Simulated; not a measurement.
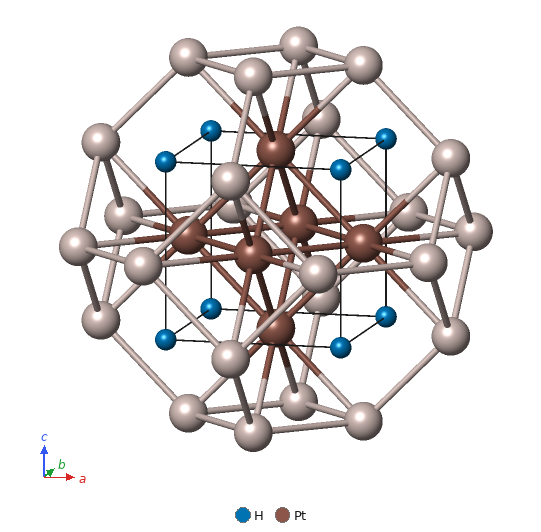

The figure gives a ball-and-stick picture of the atoms, viewed slightly off an axis. The frame is the conventional unit cell; atoms at its boundary are shown with their periodic copies. Neighbours across the faces are drawn wherever a bond reaches them, in fainter colours. Cell: a = 3.53 Å, b = 3.53 Å, c = 3.53 Å, α = 90.00°, β = 90.00°, γ = 90.00°.

Where the cell comes from: a generated cell, made by putting these elements into a known structure type (the compound may or may not exist in this form). No relaxation was applied. It was run through an electronic-structure code as a DFT input.

Question: Summary of the structure:

Answer: The solid is HPt$_{3}$. The lattice is primitive cubic and the space group Pm-3m (No. 221). Its structure type: Cu₃Au (L1₂) type. It has 4 atoms to the cell (1 H, 3 Pt). By the bonds in the drawing, the coordination numbers are Pt 8.

Run with an electronic-structure code, DFT, PAW plane waves, HSE06, spin-orbit and these settings: E_cut = 420 eV, the zone sampled with 3×3×3 points, cold smearing of 0.094 eV, no moments seeded, so the run stays non-magnetic, spinor wavefunctions.

Question: Is it conducting or gapped at this level?

Answer: A metal: bands cross the Fermi level.

Question: Predict the Bader charges.

Answer: H +0.27 e; Pt -0.09 e.

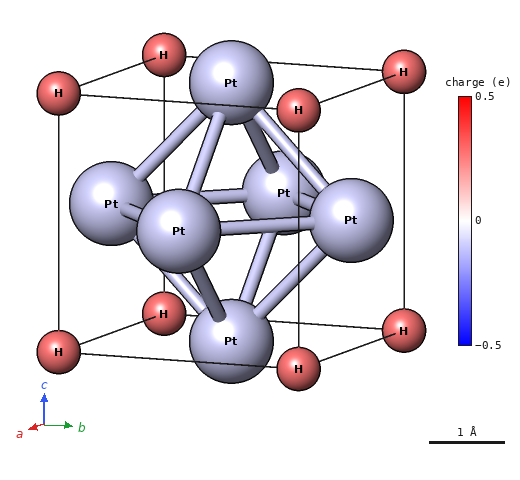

The atoms coloured by those charges. The run's cell of 4 atoms is drawn.

Question: Is this the relaxed geometry?

Answer: No. All forces vanish to within 0.01 eV/Å. The pressure is 76.5 GPa, so the cell would expand.

Cost: the run behind this (4 atoms in its input) took 42 s of wall time on 2 threads (processor not recorded). The program was a development build.
